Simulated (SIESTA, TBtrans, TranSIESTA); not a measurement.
# Ga chain with one Ti atom in line: electron transport, part 2 of 4

A study of how the conductance of Ga chain with one Ti atom in line changes with the level of theory. The current runs along the third cell vector; the first and last atoms are layers of the leads.

SIESTA 5.4.2, TranSIESTA 5.4.2 and TBtrans 5.4.2; PBE, numerical atomic orbitals (DZP), PseudoDojo norm-conserving files converted to PSML; other levels are named step by step (the session's first sound run).

So far. Step 2 (The electrode): SIESTA lists orbital radii in bohr. The longest on the lead's atoms, 7.97 bohr, is 4.22 Å, so two such orbitals overlap up to 8.43 Å; the nearest atoms of layers two apart are 10.20 Å apart. The projectors of the pseudopotentials let the Hamiltonian reach a little farther than the overlap. Step 3 (Self-consistent junction, 0 V, case PBE, DZP): The open region is not held to a fixed charge; it ends 0.030 electron under neutrality, which can shift levels.

**4. T(E) at 0 V, case PBE, DZP**

This step: PBE, numerical atomic orbitals (DZP), PseudoDojo norm-conserving files converted to PSML; open system by non-equilibrium Green functions (TBtrans 5.4.2).

T(E) comes from the Green function of the saved Hamiltonian with both leads attached, energy by energy.

File TBT.fdf:

```
TS.Voltage 0 eV
%block TBT.k
  1 0 0 0.0
  0 1 0 0.0
  0 0 1 0.0
%endblock TBT.k
%block TBT.Contour.line
  from -2.0125 eV to 2.0125 eV
  delta 0.025 eV
  method mid-rule
%endblock TBT.Contour.line
TBT.T.Bulk true
TBT.DOS.Gf true
TBT.T.Eig 3
TBT.Elecs.Eta 0.0001 eV
TBT.DOS.A true
TBT.Current.Orb true
%include DEV.fdf
```

Run with:

```sh
OMP_NUM_THREADS=1 mpirun -n 2 tbtrans TBT.fdf > dzp.tbt0.out
```

What it wrote:

```text
[set-up: chosen lines alone; mixer, timer, moment and ruler lines and repeats of a warning are left out throughout]
                           *  WELCOME TO TBtrans  *
reinit: Reading from file TBT.fdf
reinit: System Label: DEV
tbt: Number of transport k-points = 1
tbt: Electronic temperature (reference)             =  300.0000 K
tbt: No applied bias
tbt:           >> Electrodes <<
tbt: >> Left
tbt:   Chemical shift                               =    0.000000 eV
tbt:   Electronic temperature                       =  300.000000 K
tbt:   Electrode self-energy imaginary Eta          =  0.1000E-03 eV
tbt: >> Right
tbt:   Chemical shift                               =    0.000000 eV
tbt:   Electronic temperature                       =  300.000000 K
tbt:   Electrode self-energy imaginary Eta          =  0.1000E-03 eV
ts:              >> TBtrans contour <<
 Left principal cell is extending out with 64 elements:
    Atom 3 connects with atom 1
    Orbital 52 connects with orbital 16
    Hamiltonian value: |H(52,124)|@R=2 =  0.653E-10 eV
    Overlap          :  S(52,124)|@R=2 =   0.00
 Right principal cell is extending out with 64 elements:
    Atom 1 connects with atom 3
    Orbital 16 connects with orbital 52
    Hamiltonian value: |H(16,214)|@R=-2 =  0.653E-10 eV
    Overlap          :  S(16,214)|@R=-2 =   0.00
Region (5): [A]-device
  [ 4 -- 8 ]
  [ 1 -- 3 ]
  [ 4 -- 7 ]
  [ 9 -- 11 ]
  [ 5 -- 8 ]
Region (2): [TRI] device region
tbt: [memory] sum of electrode and sparse: 1.047 MB
tbt: Estimated file size of DEV.TBT.nc: 4.735 MB
[...]
Currents (ensure entire Fermi function window):
Left -> Right, V [V] / I [A]:  0.00000     V /  0.00000     A
Left -> Right, V [V] / P [W]:  0.00000     V /  0.00000     W
```

Wall time 2.3 s (2 MPI ranks of Arm Neoverse V2, shared host); peak memory 0.18 GiB.

Numbers from this step:

```yaml
transmission_at_the_fermi_level: 2.342
open_channels_of_the_lead: 2.999
conductance: 2.329 G₀
thermopower: -4.173 μV/K
```

One spin; set to 0 where a lead has no channel. Table of transmission by energy, zero at the Fermi level:

| energy (eV) | transmission |
| --- | --- |
| -2.0000 | 0.457 |
| -1.7500 | 0.499 |
| -1.5000 | 0.883 |
| -1.2500 | 0.331 |
| -1.0000 | 0.397 |
| -0.7500 | 0.420 |
| -0.5000 | 0.434 |
| -0.2500 | 0.444 |
| 0.0000 | 2.34 |
| 0.2500 | 2.47 |
| 0.3250 | 2.75 |
| 0.5000 | 2.43 |
| 0.7500 | 2.35 |
| 1.0000 | 2.24 |
| 1.2500 | 2.14 |
| 1.5000 | 2.07 |
| 1.7500 | 2.05 |
| 2.0000 | 2.06 |

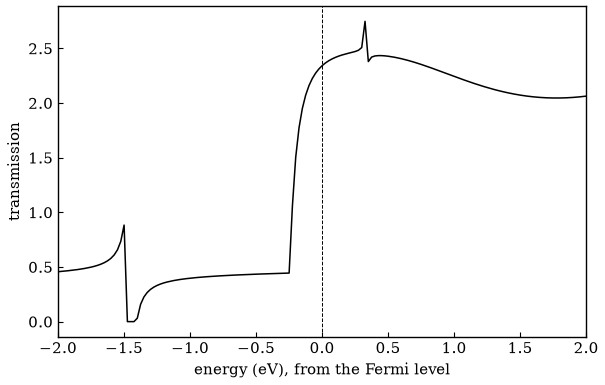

Transmission, plotted against energy.

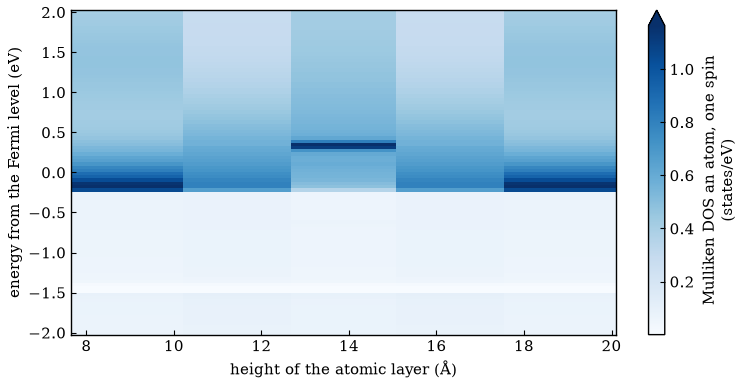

Mulliken DOS an atom, one spin over height of the atomic layer and energy from the Fermi level.

One spin. Open channels of the lead against energy, zero at the Fermi level:

```
energy (eV)  open channels of the lead
    -2.0000                      1.000
    -1.7500                      1.000
    -1.5000                      1.000
    -1.2500                      1.000
    -1.0000                      1.000
    -0.7500                      1.000
    -0.5000                      1.000
    -0.2500                      1.000
     0.0000                       3.00
     0.2500                       3.00
     0.5000                       3.00
     0.7500                       3.00
     1.0000                       3.00
     1.2500                       3.00
     1.5000                       3.00
     1.7500                       3.00
     2.0000                       3.00
```

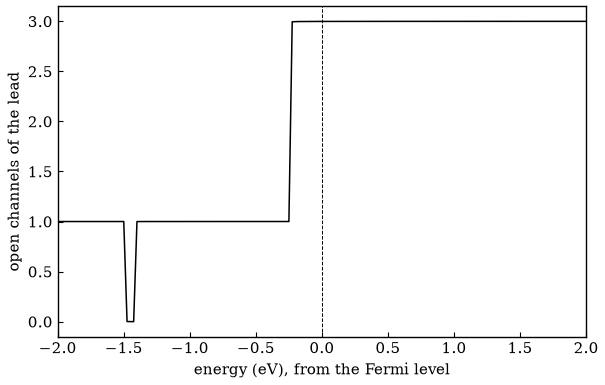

Open channels of the lead against energy.

The density of states, device has structure finer than the step of the table below, so its rows give means over 0.25 eV, whole bins alone (the curve runs from -2 to 2 eV). Peaks (eV: height): 0.325: 21.2.

One spin; device region. Density of states, device against energy, zero at the Fermi level; means over each step:

```csv
energy (eV),"density of states, device (states/eV)"
-1.75,0.402
-1.50,0.282
-1.25,0.305
-1.00,0.343
-0.75,0.391
-0.50,0.360
-0.25,2.12
0.00,3.75
0.25,5.01
0.50,2.54
0.75,2.27
1.00,2.14
1.25,2.06
1.50,1.98
1.75,1.89
```

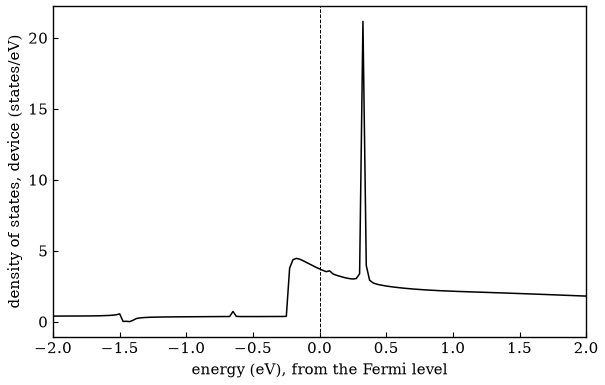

Density of states, device, plotted against energy.

The eigenchannel transmission by energy, zero at the Fermi level:

```csv
energy (eV),channel 1,channel 2,channel 3
-2.000,0.457,1.1e-11,3.0e-12
-1.800,0.486,1.1e-11,2.9e-12
-1.600,0.579,1.1e-11,2.7e-12
-1.400,0.0313,1.1e-11,2.5e-12
-1.200,0.354,1.1e-11,2.0e-12
-1.000,0.397,1.1e-11,1.0e-12
-0.800,0.417,1.9e-11,1.9e-11
-0.600,0.429,3.3e-9,3.3e-9
-0.400,0.438,3.5e-9,3.5e-9
-0.200,0.529,0.529,0.446
0.000,0.944,0.944,0.453
0.200,0.995,0.995,0.466
0.400,0.997,0.997,0.436
0.600,0.975,0.975,0.456
0.800,0.935,0.935,0.463
1.000,0.888,0.888,0.468
1.200,0.844,0.844,0.473
1.400,0.809,0.809,0.478
1.600,0.787,0.787,0.483
1.800,0.779,0.779,0.488
2.000,0.784,0.784,0.495
```

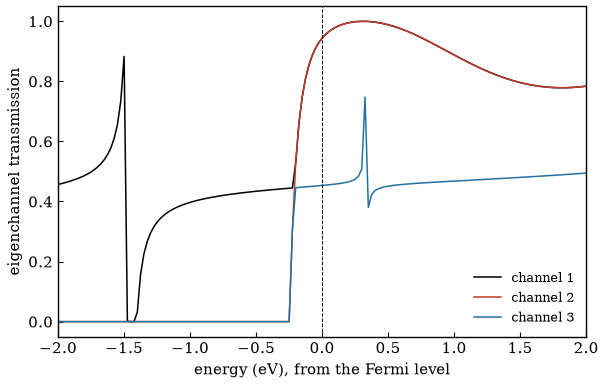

Eigenchannel transmission, plotted against energy.

The conductance is 2.33 G0. The largest eigenchannels at the Fermi level pass 0.94, 0.94 and 0.45. By hand: With G0 = 2e²/h = 77.48 µS, G = 2.33 × 77.48 µS = 180 µS, a resistance of 5.54 kΩ. Mott's formula S = −(π²k²T/3e) d ln T/dE has the factor 7.33 µV/K × eV at 300 K; T(−0.05 eV) = 2.272 and T(+0.05 eV) = 2.387 give a slope of 0.490 per eV and S ≈ -3.59 µV/K, against -4.17 from the full integral. The shot noise follows from the channels: F = ΣT(1 − T)/ΣT = 0.353 / 2.34 = 0.15.

**5. The junction at zero bias, case energy shift 0.02 Ry**

This step: PBE, numerical atomic orbitals (DZP), PseudoDojo norm-conserving files converted to PSML; open system by non-equilibrium Green functions (TranSIESTA 5.4.2).

Changed here: energy shift 0.02 Ry. The energy shift sets how far the orbitals reach: a smaller one gives longer tails, which matter for tunnelling. The electrode was run again at this level first.

File DEV.fdf:

```
SystemLabel DEV
NumberOfAtoms 11
NumberOfSpecies 2
%block ChemicalSpeciesLabel
  1 31 Ga
  2 22 Ti
%endblock ChemicalSpeciesLabel
LatticeConstant 1.0 Ang
%block LatticeVectors
  9.000000 0.000000 0.000000
  0.000000 9.000000 0.000000
  0.000000 0.000000 27.751400
%endblock LatticeVectors
AtomicCoordinatesFormat Ang
%block AtomicCoordinatesAndAtomicSpecies
  4.500000 4.500000 1.275000 1
  4.500000 4.500000 3.825000 1
  4.500000 4.500000 6.375000 1
  4.500000 4.500000 8.925000 1
  4.500000 4.500000 11.475000 1
  4.500000 4.500000 13.875700 2
  4.500000 4.500000 16.276400 1
  4.500000 4.500000 18.826400 1
  4.500000 4.500000 21.376400 1
  4.500000 4.500000 23.926400 1
  4.500000 4.500000 26.476400 1
%endblock AtomicCoordinatesAndAtomicSpecies
XC.Functional GGA
XC.Authors PBE
PAO.BasisSize DZP
PAO.EnergyShift 0.02 Ry
PAO.SplitNorm 0.15
Mesh.Cutoff 300 Ry
ElectronicTemperature 300 K
Spin non-polarized
MaxSCFIterations 200
SCF.MustConverge true
SCF.DM.Tolerance 0.002
SCF.H.Tolerance 0.03 eV
TS.SCF.DM.Tolerance 0.0001
TS.SCF.H.Tolerance 2.205e-04 Ry
SCF.Mixer.Method Pulay
SCF.Mixer.Weight 0.1
SCF.Mixer.History 10
WriteMullikenPop 1
%block kgrid.MonkhorstPack
  1 0 0 0.0
  0 1 0 0.0
  0 0 6 0.0
%endblock kgrid.MonkhorstPack
%block TS.Elecs
  Left
  Right
%endblock TS.Elecs
%block TS.Elec.Left
  HS ELEC.TSHS
  DM-init bulk
  chemical-potential Left
  semi-inf-direction -A3
  electrode-position 1
  bulk true
  Eta 0.0001 eV
  Out-of-core true
  tbt.Out-of-core false
%endblock TS.Elec.Left
%block TS.Elec.Right
  HS ELEC.TSHS
  DM-init bulk
  chemical-potential Right
  semi-inf-direction +A3
  electrode-position end -1
  bulk true
  Eta 0.0001 eV
  Out-of-core true
  tbt.Out-of-core false
%endblock TS.Elec.Right
%block TS.ChemPots
  Left
  Right
%endblock TS.ChemPots
%block TS.ChemPot.Left
  mu V/2
  contour.eq
    begin
      C-Left
      T-Left
    end
%endblock TS.ChemPot.Left
%block TS.Contour.C-Left
  part circle
  from -80.0 eV + V/2 to -10 kT + V/2
  points 40
  method g-legendre
%endblock TS.Contour.C-Left
%block TS.Contour.T-Left
  part tail
  from prev to inf
  points 10
  method g-fermi
%endblock TS.Contour.T-Left
%block TS.ChemPot.Right
  mu -V/2
  contour.eq
    begin
      C-Right
      T-Right
    end
%endblock TS.ChemPot.Right
%block TS.Contour.C-Right
  part circle
  from -80.0 eV - V/2 to -10 kT - V/2
  points 40
  method g-legendre
%endblock TS.Contour.C-Right
%block TS.Contour.T-Right
  part tail
  from prev to inf
  points 10
  method g-fermi
%endblock TS.Contour.T-Right
TS.Elecs.Neglect.Principal true
TS.Contours.Eq.Pole 2.5 eV
%block TS.Contours.nEq
  neq
%endblock TS.Contours.nEq
%block TS.Contour.nEq.neq
  part line
  from -|V|/2 - 5 kT to |V|/2 + 5 kT
  delta 0.02 eV
  method mid-rule
%endblock TS.Contour.nEq.neq
SaveElectrostaticPotential true
DM.UseSaveDM true
SolutionMethod transiesta
TS.Voltage 0 eV
TS.SCF.dQ.Converge false
TS.Contours.nEq.Eta 0.005 eV
```

Run with:

```sh
OMP_NUM_THREADS=1 mpirun -n 2 siesta DEV.fdf > short.scf0.out
```

What it wrote:

```text
[...]
initatomlists: Number of atoms, orbitals, and projectors:     11   199   198
siesta: k-grid: Number of k-points = 4
ts: Voltage                                         =    0.0000 Volts
Attempting to read DM, EDM from TSDE file... Failed...
Attempting to read DM from file... Failed...
InitMesh: MESH = 96 x 96 x 300 = 2764800
[...]
iscf     Eharris(eV)        E_KS(eV)     FreeEng(eV)     dDmax    Ef(eV) dHmax(eV)
[...]
ts-scf:   13   -26415.746744   -26415.738708   -26415.738708  0.001068 -3.393229  0.013541
[...]
ts-q:    63.063    38.111     0.896    38.111     0.896 -0.334E-01
ts-scf:   16   -26415.740878   -26415.740798   -26415.740798  0.000012 -3.393229  0.000245
[...]
SCF Convergence by DM+H criterion
max |DM_out - DM_in|         :     0.0000118267
max |H_out - H_in|      (eV) :     0.0002445379
     Q(TS) - Q(dev)          :    -0.0334469282
SCF cycle converged after 16 iterations
Total charge                  [Q]  :    141.96655
Excess charge                [dQ]  : -3.34469E-02
siesta:         Total =  -22380.931221
siesta:         Fermi =      -3.393229
dhscf: Vacuum level (max, mean) =    0.018280   -0.147051 eV
Job completed
```

It took 46 s on 2 MPI ranks; peak memory 0.78 GiB.

The open region is not held to a fixed charge; it ends 0.033 electron under neutrality, which can shift levels.

**6. T(E) at 0 V, case energy shift 0.02 Ry**

This step: PBE, numerical atomic orbitals (DZP), PseudoDojo norm-conserving files converted to PSML; open system by non-equilibrium Green functions (TBtrans 5.4.2).

TBT.fdf is that of step 4.

Run with:

```sh
OMP_NUM_THREADS=1 mpirun -n 2 tbtrans TBT.fdf > short.tbt0.out
```

What it wrote:

```text
[set-up: chosen lines alone; mixer, timer, moment and ruler lines and repeats of a warning are left out throughout]
                           *  WELCOME TO TBtrans  *
reinit: Reading from file TBT.fdf
reinit: System Label: DEV
tbt: Number of transport k-points = 1
tbt: Electronic temperature (reference)             =  300.0000 K
tbt: No applied bias
tbt:           >> Electrodes <<
tbt: >> Left
tbt:   Chemical shift                               =    0.000000 eV
tbt:   Electronic temperature                       =  300.000000 K
[...]
tbt:   Chemical shift                               =    0.000000 eV
tbt:   Electronic temperature                       =  300.000000 K
tbt:   Electrode self-energy imaginary Eta          =  0.1000E-03 eV
ts:              >> TBtrans contour <<
 Left principal cell is perfect!
 Right principal cell is perfect!
Region (5): [A]-device
  [ 4 -- 8 ]
  [ 1 -- 3 ]
  [ 4 -- 5 ]
  [ 9 -- 11 ]
  [ 7 -- 8 ]
Region (3): [TRI] device region
tbt: [memory] sum of electrode and sparse: 795.457 kB
tbt: Estimated file size of DEV.TBT.nc: 4.174 MB
[...]
Currents (ensure entire Fermi function window):
Left -> Right, V [V] / I [A]:  0.00000     V /  0.00000     A
Left -> Right, V [V] / P [W]:  0.00000     V /  0.00000     W
```

The job ended after 2.2 s (2 MPI ranks; peak memory 0.19 GiB).

One spin; set to 0 where a lead has no channel. Transmission against energy, zero at the Fermi level:

```csv
energy (eV),transmission
-2.000,0.502
-1.800,0.552
-1.600,0.718
-1.525,0.965
-1.400,0
-1.200,0.289
-1.000,0.364
-0.800,0.396
-0.600,0.415
-0.400,0.428
-0.200,1.54
0.000,2.33
0.200,2.45
0.300,2.54
0.400,2.43
0.475,2.43
0.600,2.42
0.800,2.36
1.000,2.28
1.200,2.19
1.400,2.13
1.600,2.09
1.800,2.07
2.000,2.09
```

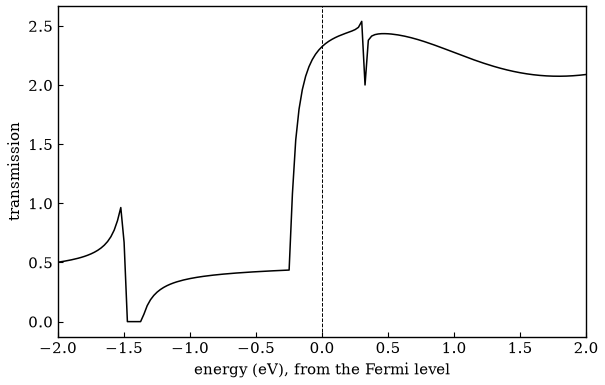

Transmission, plotted against energy.

The conductance is 2.31 G0, 0.61 % under that of the case PBE, DZP. The largest eigenchannels at the Fermi level pass 0.94, 0.94 and 0.45.

**7. Self-consistent junction, 0 V, case functional LDA**

This step: LDA, numerical atomic orbitals (DZP), PseudoDojo norm-conserving files converted to PSML; open system by non-equilibrium Green functions (TranSIESTA 5.4.2).

Changed here: functional LDA. The functional moves the levels of the channel against the Fermi level. The electrode was run again at this level first.

Changes to DEV.fdf since step 5:

```diff
@@ -27,6 +27,6 @@
 %endblock AtomicCoordinatesAndAtomicSpecies
-XC.Functional GGA
-XC.Authors PBE
+XC.Functional LDA
+XC.Authors PW92
 PAO.BasisSize DZP
-PAO.EnergyShift 0.02 Ry
+PAO.EnergyShift 0.01 Ry
 PAO.SplitNorm 0.15
```

Run with:

```sh
OMP_NUM_THREADS=1 mpirun -n 2 siesta DEV.fdf > lda.scf0.out
```

What it wrote:

```text
[...]
initatomlists: Number of atoms, orbitals, and projectors:     11   199   198
siesta: k-grid: Number of k-points = 4
ts: Voltage                                         =    0.0000 Volts
Attempting to read DM, EDM from TSDE file... Failed...
Attempting to read DM from file... Failed...
InitMesh: MESH = 96 x 96 x 300 = 2764800
[...]
iscf     Eharris(eV)        E_KS(eV)     FreeEng(eV)     dDmax    Ef(eV) dHmax(eV)
[...]
ts-scf:   13   -26369.129433   -26369.162524   -26369.162524  0.003446 -3.920158  0.107669
[...]
ts-q:    63.117    38.180     0.837    38.180     0.837 -0.293E-01
ts-scf:   16   -26369.143984   -26369.143473   -26369.143473  0.000078 -3.920158  0.000156
[...]
SCF Convergence by DM+H criterion
max |DM_out - DM_in|         :     0.0000779359
max |H_out - H_in|      (eV) :     0.0001557449
     Q(TS) - Q(dev)          :    -0.0293022980
SCF cycle converged after 16 iterations
Total charge                  [Q]  :    141.97070
Excess charge                [dQ]  : -2.93023E-02
siesta:         Total =  -22359.675478
siesta:         Fermi =      -3.920158
dhscf: Vacuum level (max, mean) =   -0.013863   -0.173162 eV
Job completed
```

Elapsed: 40 s, on 2 MPI ranks; peak memory 0.78 GiB.

The open region is not held to a fixed charge; it ends 0.029 electron under neutrality, which is small.

**8. Transmission at zero bias, case functional LDA**

This step: LDA, numerical atomic orbitals (DZP), PseudoDojo norm-conserving files converted to PSML; open system by non-equilibrium Green functions (TBtrans 5.4.2).

TBT.fdf is that of step 6.

Run with:

```sh
OMP_NUM_THREADS=1 mpirun -n 2 tbtrans TBT.fdf > lda.tbt0.out
```

What it wrote:

```text
[set-up: chosen lines alone; mixer, timer, moment and ruler lines and repeats of a warning are left out throughout]
                           *  WELCOME TO TBtrans  *
reinit: Reading from file TBT.fdf
reinit: System Label: DEV
tbt: Number of transport k-points = 1
tbt: Electronic temperature (reference)             =  300.0000 K
tbt: No applied bias
tbt:           >> Electrodes <<
tbt: >> Left
tbt:   Chemical shift                               =    0.000000 eV
tbt:   Electronic temperature                       =  300.000000 K
[...]
Overlap          :  S(52,124)|@R=2 =   0.00
 Right principal cell is extending out with 64 elements:
    Atom 1 connects with atom 3
    Orbital 16 connects with orbital 52
    Hamiltonian value: |H(16,214)|@R=-2 =  0.902E-13 eV
    Overlap          :  S(16,214)|@R=-2 =   0.00
Region (5): [A]-device
  [ 4 -- 8 ]
  [ 1 -- 3 ]
  [ 4 -- 7 ]
  [ 9 -- 11 ]
  [ 5 -- 8 ]
Region (2): [TRI] device region
tbt: [memory] sum of electrode and sparse: 1.047 MB
tbt: Estimated file size of DEV.TBT.nc: 4.735 MB
[...]
Currents (ensure entire Fermi function window):
Left -> Right, V [V] / I [A]:  0.00000     V /  0.00000     A
Left -> Right, V [V] / P [W]:  0.00000     V /  0.00000     W
```

It took 2.3 s on 2 MPI ranks; peak memory 0.19 GiB.

One spin; set to 0 where a lead has no channel. Transmission against energy, zero at the Fermi level:

```
energy (eV)  transmission
    -2.0000         0.409
    -1.7500         0.399
    -1.5000             0
    -1.2500         0.494
    -1.0000         0.481
    -0.7500         0.481
    -0.5000         0.484
    -0.2500         0.487
     0.0000          2.38
     0.1500          2.55
     0.2500          2.48
     0.5000          2.47
     0.7500          2.38
     1.0000          2.27
     1.2500          2.15
     1.5000          2.07
     1.7500          2.04
     2.0000          2.04
```

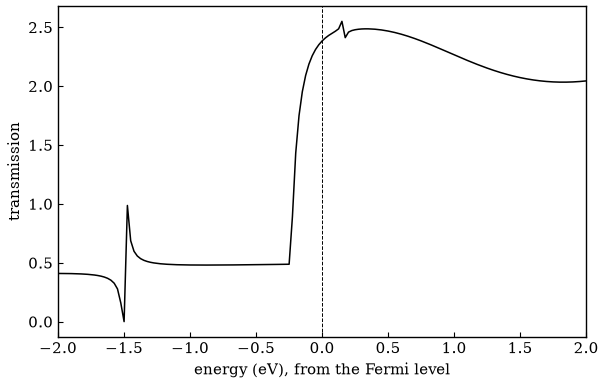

Transmission against energy.

The conductance is 2.37 G0, 1.8 % over that of the case PBE, DZP. The largest eigenchannels at the Fermi level pass 0.94, 0.94 and 0.49.

**9. Self-consistent junction, 0 V, case two zetas on s and p semicore shells**

This step: PBE, numerical atomic orbitals (DZP), PseudoDojo norm-conserving files converted to PSML; open system by non-equilibrium Green functions (TranSIESTA 5.4.2).

Changed here: two zetas on s and p semicore shells. A second zeta on the semicore shells lowers the energy and can shift d bands. The electrode was run again at this level first.

Changes to DEV.fdf since step 7:

```diff
@@ -27,4 +27,4 @@
 %endblock AtomicCoordinatesAndAtomicSpecies
-XC.Functional LDA
-XC.Authors PW92
+XC.Functional GGA
+XC.Authors PBE
 PAO.BasisSize DZP
@@ -45,2 +45,13 @@
 WriteMullikenPop 1
+%block PAO.Basis
+Ti 4
+  n=3 0 2
+    0.0 0.0
+  n=4 0 2 P 1
+    0.0 0.0
+  n=3 1 2
+    0.0 0.0
+  n=3 2 2
+    0.0 0.0
+%endblock PAO.Basis
 %block kgrid.MonkhorstPack
```

Run with:

```sh
OMP_NUM_THREADS=1 mpirun -n 2 siesta DEV.fdf > semicore.scf0.out
```

What it wrote:

```text
[...]
initatomlists: Number of atoms, orbitals, and projectors:     11   203   198
siesta: k-grid: Number of k-points = 4
ts: Voltage                                         =    0.0000 Volts
Attempting to read DM, EDM from TSDE file... Failed...
Attempting to read DM from file... Failed...
InitMesh: MESH = 96 x 96 x 300 = 2764800
[...]
iscf     Eharris(eV)        E_KS(eV)     FreeEng(eV)     dDmax    Ef(eV) dHmax(eV)
[...]
ts-scf:   11   -26401.881163   -26401.877394   -26401.877394  0.000950 -3.723377  0.056895
[...]
ts-q:    63.115    38.182     0.836    38.182     0.836 -0.307E-01
ts-scf:   14   -26401.886367   -26401.886412   -26401.886412  0.000025 -3.723377  0.000967
[...]
SCF Convergence by DM+H criterion
max |DM_out - DM_in|         :     0.0000246110
max |H_out - H_in|      (eV) :     0.0009673645
     Q(TS) - Q(dev)          :    -0.0306695847
SCF cycle converged after 14 iterations
Total charge                  [Q]  :    141.96933
Excess charge                [dQ]  : -3.06696E-02
siesta:         Total =  -22394.059287
siesta:         Fermi =      -3.723377
dhscf: Vacuum level (max, mean) =   -0.013781   -0.175386 eV
Job completed
```

Wall time 65 s (2 MPI ranks); peak memory 0.85 GiB.

The open region is not held to a fixed charge; it ends 0.031 electron under neutrality, which can shift levels. The largest force on an atom between the electrode layers and over 3 Å from them is 1.0 eV/Å, so this geometry lies well off its minimum at this level.

[end of part 2 of 4]

[Logs are printed without paths, hosts, clocks, repeated set-up lines and the standing remarks that a program may print on its own settings, such as how far it seeks lower states.]

[Hosts, paths, dates, database ids (printed as entryN), source tags and the programs' standing remarks are cut or masked in the printed files.]

[The hand estimate by Mott's formula is printed only where it lies within 25 % of the full integral.]
